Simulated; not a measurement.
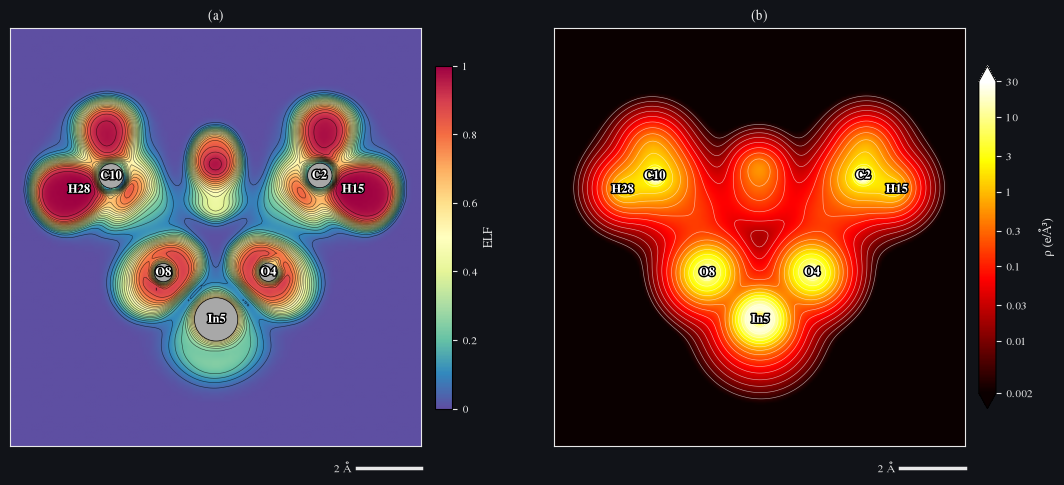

The picture shows: C6H21In3O3 ((Me2In-mu-OH)3). (a) ELF; (b) electron density on the plane of atoms O4, In5 and O8. Grey discs cover the atomic cores in the ELF map.

Geometry: PBE0-D4/def2-SVP; core potentials replace the inner electrons of In.

Theory: RKS PBE0-D4/def2-SVP.

```xyz
33

In    0.9110    1.8710   -0.9188
C     0.0522    3.7686   -1.5039
C     2.8374    0.9168   -0.9227
O    -0.4370    0.4453   -1.8535
In   -0.8832   -1.6165   -1.3389
C    -2.8702   -1.8882   -2.1512
C     1.0190   -2.6178   -1.3880
O    -1.2890   -1.2589    0.7657
In   -0.1182   -0.2074    2.2614
C    -1.6147    0.3895    3.7053
C     1.7938   -1.1909    2.2504
O     0.1675    1.6093    1.1041
H    -1.0307    3.7813   -1.3010
H     0.5183    4.5971   -0.9490
H     0.2051    3.9509   -2.5786
H     3.0461    0.4838   -1.9127
H     3.6304    1.6404   -0.6816
H     2.8564    0.1146   -0.1711
H    -1.2046    0.8895   -2.2303
H    -3.5323   -1.0666   -1.8335
H    -3.3066   -2.8376   -1.8053
H    -2.8450   -1.9069   -3.2515
H     1.8285   -1.8816   -1.2826
H     1.1548   -3.1525   -2.3392
H     1.0860   -3.3440   -0.5651
H    -2.2345   -1.1667    0.9265
H    -2.4764    0.8533    3.1991
H    -1.9752   -0.4788    4.2776
H    -1.1991    1.1179    4.4182
H     1.8588   -1.9285    3.0631
H     2.5996   -0.4540    2.3797
H     1.9367   -1.7119    1.2932
H    -0.4850    2.2797    1.3344
```

Read the bonding off the picture.

Answer. The plane passes through C, O, In and H nuclei. In–O (2.17 Å): ρ is about 0.46 e/Å³ halfway; the ELF peaks at about 0.90 in the valence shell of O, 0.6 Å from its nucleus, and drops to about 0.10 between the two atoms. C–H (1.10 Å): ρ at the midpoint is about 1.9 e/Å³; the ELF climbs to about 1 towards the hydrogen, as it does in any bond to H; an ordinary covalent bond to hydrogen. The ELF also peaks beside O8 and O4, away from the bonds: lone-pair regions.

Time and hardware: the PBE0-D4/def2-SVP single point behind this (33 atoms in its input) needed 21 s of wall time on 4 threads of Arm Neoverse V2. The command was `dft run in.yaml --threads 4 --pin off --events-out ev --progress --plain --max-ram 6963MiB`. The host was shared, so the time is rough. The program was a development build.
